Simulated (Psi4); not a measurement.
# Run report: SiF$_{3}$, single-point calculation

The run: single-point calculation of SiF$_{3}$, multiplicity 2, SMILES F[Si](F)F. Method and program: PBE/6-31G*, UKS (Psi4 1.11).

The geometry comes from this level: GFN2-xTB.

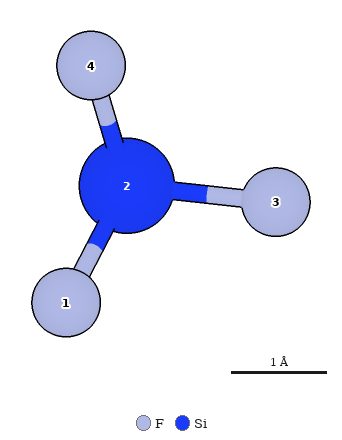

**Figure 1.** The structure as given in the input (ball-and-stick view, seen at a tilt; atoms are numbered from 1 in the order of the input).

## Input (f3si.inp)
```
memory 1600 MB

molecule molecule1 {
  0 2
  F      0.787890    -0.508980     1.119030
  Si    -0.325240     0.244050     0.268860
  F     -0.962750    -0.889100    -0.646850
  F      0.500100     1.154030    -0.741040
  symmetry c1
}

set basis 6-31G*
set reference uks
set scf_type df
set guess modhuckel

e, wfn = energy('pbe', return_wfn=True)
print_variables()
```

Hardware: 1 thread of Intel Xeon @ 2.50GHz (Skylake/Cascade Lake), 16 GiB of memory available, shared host.

Launch command:
```bash
psi4 f3si.inp f3si.out -n 1
```

## What the program printed
```
Psi4 1.11 release

   => Loading Basis Set <=

    Name: 6-31G*
    Role: ORBITAL
    Keyword: BASIS

         ---------------------------------------------------------
                                   SCF
                              UKS Reference
                        1 Threads,   1525 MiB Core
         ---------------------------------------------------------

  ==> Geometry <==

    Molecular point group: c1
    Full point group: C1

    Geometry (in Angstrom), charge = 0, multiplicity = 2:

       Center              X                  Y                   Z               Mass
    ------------   -----------------  -----------------  -----------------  -----------------
         F            0.822256264968    -0.534767378445     1.090621089659    18.998403162730
         SI          -0.290873735032     0.218262621555     0.240451089659    27.976926534650
         F           -0.928383735032    -0.914887378445    -0.675258910341    18.998403162730
         F            0.534466264968     1.128242621555    -0.769448910341    18.998403162730

  Running in c1 symmetry.

  Rotational constants: A =      0.24846  B =      0.24765  C =      0.14041 [cm^-1]
  Rotational constants: A =   7448.64041  B =   7424.37829  C =   4209.25328 [MHz]
  Nuclear repulsion =  176.933542927181890

  Charge       = 0
  Multiplicity = 2
  Electrons    = 41
  Nalpha       = 21
  Nbeta        = 20

  ==> Algorithm <==

  SCF Algorithm Type is DF.
  DIIS enabled.
  MOM disabled.
  Fractional occupation disabled.
  Guess Type is MODHUCKEL.
  Energy threshold   = 1.00e-06
  Density threshold  = 1.00e-06
  Integral threshold = 1.00e-12

  ==> Primary Basis <==

  Basis Set: 6-31G*
    Blend: 6-31G*
    Number of shells: 26
    Number of basis functions: 64
    Number of Cartesian functions: 64
    Spherical Harmonics?: false
    Max angular momentum: 2

  ==> DFT Potential <==

   => LibXC <=

    Version 7.1.2

   => Composite Functional: PBE <=

    PBE GGA Exchange-Correlation Functional

    Deriv               =              1
    GGA                 =           TRUE
    Meta                =          FALSE

    Exchange Hybrid     =          FALSE
    MP2 Hybrid          =          FALSE

   => Exchange Functionals <=

    1.0000     XC_GGA_X_PBE

   => Correlation Functionals <=

    1.0000     XC_GGA_C_PBE

   => LibXC Density Thresholds  <==

    XC_GGA_C_PBE:  1.00E-12
    XC_GGA_X_PBE:  1.00E-15

   => Molecular Quadrature <=

    Radial Scheme          =       TREUTLER
    Pruning Scheme         =           NONE
    Nuclear Scheme         =       TREUTLER

    Blocking Scheme        =         OCTREE
    BS radius alpha        =              1
    Pruning alpha          =              1
    Radial Points          =             75
    Spherical Points       =            302
    Total Points           =          87363
    Total Blocks           =            713
    Max Points             =            256
    Max Functions          =             63
    Weights Tolerance      =       1.00E-15

   => Loading Basis Set <=

    Name: (6-31G* AUX)
    Role: JKFIT
    Keyword: DF_BASIS_SCF

  ==> Integral Setup <==

  DFHelper Memory: AOs need 0.013 GiB; user supplied 0.982 GiB.
  SCF_SUBTYPE=INCORE selected. In-core MEM_DF algorithm will be used.
  Using in-core AOs.

  ==> MemDFJK: Density-Fitted J/K Matrices <==

    J tasked:                   Yes
    K tasked:                    No
    wK tasked:                   No
    Memory [MiB]:              1005
    Algorithm:                 Core
    Schwarz Cutoff:           1E-12
    Mask sparsity (%):       0.2930
    Fitting Condition:        1E-10

   => Auxiliary Basis Set <=

  Basis Set: (6-31G* AUX)
    Blend: CC-PVDZ-JKFIT
    Number of shells: 108
    Number of basis functions: 373
    Number of Cartesian functions: 373
    Spherical Harmonics?: false
    Max angular momentum: 3

  Cached 100.0% of DFT collocation blocks in 0.136 [GiB].

  Minimum eigenvalue in the overlap matrix is 5.5539529370E-03.
  Reciprocal condition number of the overlap matrix is 1.0457450480E-03.
    Using symmetric orthogonalization.

  ==> Pre-Iterations <==

   -------------------------------------------------------
    Irrep   Nso     Nmo     Nalpha   Nbeta   Ndocc  Nsocc
   -------------------------------------------------------
     A         64      64      21      20      20       1
   -------------------------------------------------------
    Total      64      64      21      20      20       1
   -------------------------------------------------------

  ==> Iterations <==

                           Total Energy        Delta E     RMS |[F,P]|

   @DF-UKS iter   1:  -588.06065290525464   -5.88061e+02   2.62061e-02 ADIIS/DIIS
   @DF-UKS iter   2:  -588.19949563037369   -1.38843e-01   1.76296e-02 ADIIS/DIIS
   @DF-UKS iter   3:  -588.42485584294695   -2.25360e-01   1.37259e-02 ADIIS/DIIS
   @DF-UKS iter   4:  -588.67966653806945   -2.54811e-01   2.03084e-03 ADIIS/DIIS
   @DF-UKS iter   5:  -588.68552371904138   -5.85718e-03   1.56275e-04 ADIIS/DIIS
   @DF-UKS iter   6:  -588.68556938704137   -4.56680e-05   1.54824e-05 DIIS
   @DF-UKS iter   7:  -588.68556970780412   -3.20763e-07   6.24544e-06 DIIS
   @DF-UKS iter   8:  -588.68556970948646   -1.68234e-09   6.55763e-06 DIIS
   @DF-UKS iter   9:  -588.68556976694583   -5.74594e-08   7.00510e-07 DIIS
  Energy and wave function converged.

  ==> Post-Iterations <==

   Electrons on quadrature grid:
      Nalpha   =   21.0000199048 ; deviation = 1.990e-05
      Nbeta    =   20.0000199163 ; deviation = 1.992e-05
      Ntotal   =   41.0000398212 ; deviation = 3.982e-05

   @Spin Contamination Metric:   1.064364445E-03
   @S^2 Expected:                7.500000000E-01
   @S^2 Observed:                7.510643644E-01
   @S   Expected:                5.000000000E-01
   @S   Observed:                5.000000000E-01

    Orbital Energies [Eh]
    ---------------------

    Alpha Occupied:

       1A    -65.532855     2A    -24.288760     3A    -24.288581
       4A    -24.288513     5A     -5.157042     6A     -3.569080
       7A     -3.568875     8A     -3.568866     9A     -1.119720
      10A     -1.090970    11A     -1.090747    12A     -0.520160
      13A     -0.447694    14A     -0.447534    15A     -0.421404
      16A     -0.391002    17A     -0.390943    18A     -0.365660
      19A     -0.365442    20A     -0.349068    21A     -0.238661

    Alpha Virtual:

      22A      0.008343    23A      0.008751    24A      0.075556
      25A      0.149909    26A      0.254197    27A      0.254517
      28A      0.276159    29A      0.526455    30A      0.526646
      31A      0.548972    32A      0.835580    33A      0.835621
      34A      1.101001    35A      1.101158    36A      1.128697
      37A      1.148582    38A      1.148993    39A      1.196476
      40A      1.253943    41A      1.288899    42A      1.289339
      43A      1.454148    44A      1.454761    45A      1.670254
      46A      1.704007    47A      1.729967    48A      1.737956
      49A      1.738233    50A      1.751536    51A      1.752103
      52A      1.771842    53A      1.801600    54A      1.801678
      55A      2.093705    56A      2.111820    57A      2.111874
      58A      2.686223    59A      2.804882    60A      2.888993
      61A      2.890457    62A      3.853560    63A      3.854501
      64A      4.302063

    Beta Occupied:

       1A    -65.530226     2A    -24.286304     3A    -24.286129
       4A    -24.286061     5A     -5.153327     6A     -3.565969
       7A     -3.565962     8A     -3.562293     9A     -1.114713
      10A     -1.085890    11A     -1.085673    12A     -0.510337
      13A     -0.441326    14A     -0.441168    15A     -0.410280
      16A     -0.386913    17A     -0.386856    18A     -0.361766
      19A     -0.361547    20A     -0.347018

    Beta Virtual:

      21A     -0.166880    22A      0.036634    23A      0.037001
      24A      0.082580    25A      0.186105    26A      0.276268
      27A      0.276605    28A      0.280090    29A      0.551189
      30A      0.551308    31A      0.600059    32A      0.852556
      33A      0.852627    34A      1.105923    35A      1.106110
      36A      1.132434    37A      1.157039    38A      1.157415
      39A      1.197833    40A      1.261393    41A      1.292084
      42A      1.292524    43A      1.459002    44A      1.459594
      45A      1.673615    46A      1.706317    47A      1.732589
      48A      1.738812    49A      1.739088    50A      1.752867
      51A      1.753442    52A      1.772329    53A      1.809760
      54A      1.809870    55A      2.100596    56A      2.121723
      57A      2.121789    58A      2.693872    59A      2.825357
      60A      2.897833    61A      2.899270    62A      3.858284
      63A      3.859220    64A      4.306390

    Final Occupation by Irrep:
              A
    DOCC [    20 ]
    SOCC [     1 ]
    NA   [    21 ]
    NB   [    20 ]

  @DF-UKS Final Energy:  -588.68556976694583

   => Energetics <=

    Nuclear Repulsion Energy =            176.9335429271818896
    One-Electron Energy =               -1171.5956354217323678
    Two-Electron Energy =                 457.9697787744859170
    DFT Exchange-Correlation Energy =     -51.9932560468812781
    Empirical Dispersion Energy =           0.0000000000000000
    VV10 Nonlocal Energy =                  0.0000000000000000
    Total Energy =                       -588.6855697669458323

  UHF NO Occupations:
  HONO-2 :   19  A 1.9998762
  HONO-1 :   20  A 1.9997426
  HONO-0 :   21  A 1.0000000
  LUNO+0 :   22  A 0.0002574
  LUNO+1 :   23  A 0.0001238
  LUNO+2 :   24  A 0.0001232
  LUNO+3 :   25  A 0.0000091

Computation Completed

Properties will be evaluated at   0.000000,   0.000000,   0.000000 [a0]

Properties computed using the SCF density matrix

 Multipole Moments:

 ------------------------------------------------------------------------------------
     Multipole            Electronic (a.u.)      Nuclear  (a.u.)        Total (a.u.)
 ------------------------------------------------------------------------------------

 L = 1.  Multiply by 2.5417464519 to convert [e a0] to [Debye]
 Dipole X            :          0.0224951           -0.4104166           -0.3879216
 Dipole Y            :         -0.0183199            0.3079639            0.2896440
 Dipole Z            :         -0.0194332            0.3392714            0.3198381
 Magnitude           :                                                    0.5802355

 ------------------------------------------------------------------------------------

	total time  =          4 seconds =       0.07 minutes

  Variable Map:
  ----------------------------------------------------------------------------
  "CURRENT ENERGY"              =>    -588.685569766946
  "CURRENT REFERENCE ENERGY"    =>    -588.685569766946
  "DD SOLVATION ENERGY"         =>       0.000000000000
  "DFT FUNCTIONAL TOTAL ENERGY" =>    -588.685569766946
  "DFT TOTAL ENERGY"            =>    -588.685569766946
  "DFT VV10 ENERGY"             =>       0.000000000000
  "DFT XC ENERGY"               =>     -51.993256046881
  "GRID ELECTRONS ALPHA"        =>      21.000019904833
  "GRID ELECTRONS BETA"         =>      20.000019916345
  "GRID ELECTRONS TOTAL"        =>      41.000039821177
  "NUCLEAR REPULSION ENERGY"    =>     176.933542927182
  "ONE-ELECTRON ENERGY"         =>   -1171.595635421732
  "PCM POLARIZATION ENERGY"     =>       0.000000000000
  "PE ENERGY"                   =>       0.000000000000
  "SCF ITERATION ENERGY"        =>    -588.685569766946
  "SCF ITERATIONS"              =>       9.000000000000
  "SCF TOTAL ENERGY"            =>    -588.685569766946
  "TWO-ELECTRON ENERGY"         =>     457.969778774486
  "XC GRID RADIAL POINTS"       =>      75.000000000000
  "XC GRID SPHERICAL POINTS"    =>     302.000000000000
  "XC GRID TOTAL POINTS"        =>   87363.000000000000

  Array Variable Map:
  ----------------------------------------------------------------------------
  "CURRENT DIPOLE"              =>      -0.387921564032 ... 0.319838130450 1 by 3
  "SCF DIPOLE"                  =>      -0.387921564032 ... 0.319838130450 1 by 3
  "SCF TOTAL ENERGIES"          =>    -588.060652905255 ... -588.685569766946 1 by 9

    Psi4 run time: 0:00:04.04
```

## Key numbers

- outcome: converged
- total energy: −588.685570 hartree
- basis functions: 64
- ⟨S²⟩: 0.751
- dipole moment: 1.47 D
- wall time: 5.7 s
- peak memory: 0.35 GiB
